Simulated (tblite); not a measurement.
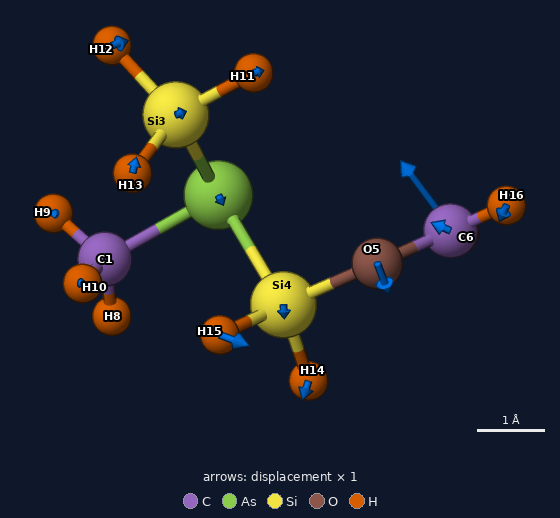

A relaxation of C2H9AsO2Si2. The starting structure is drawn; blue arrows show the displacements, at their true length. The two geometries are superimposed by the best rigid fit.

The picture is a ball-and-stick view, seen at a tilt.

Level of theory: GFN2-xTB geometry optimisation, gas phase in tblite. 

Which element moves most?

Answer. Oxygen: up to 1.53 Å, against 0.54 Å for hydrogen.

What did the optimiser do to the structure, and how much energy did it gain?

Answer. The largest move after the best rigid fit is that of an O atom, 1.53 Å. By element the largest moves are O 1.53 Å, H 0.54 Å, C 0.34 Å, Si 0.23 Å, As 0.19 Å. Near-neighbour distances that change, for instance: C–O 1.401 → 1.291 Å, C–O 1.259 → 1.201 Å, O–Si 1.739 → 1.693 Å, C–H 1.118 → 1.089 Å. Among the angles between lasting bonds that change: As–Si–H 109.7° → 122.7°, O–Si–H 108.7° → 98.1°, O–Si–H 109.4° → 99.1°. Among other motions, groups turn about O–Si by about 60°. After 103 geometry steps the energy has fallen by 18.5 kcal/mol. The run took 1.5 s on 1 thread of Arm Neoverse N1, on a shared host.
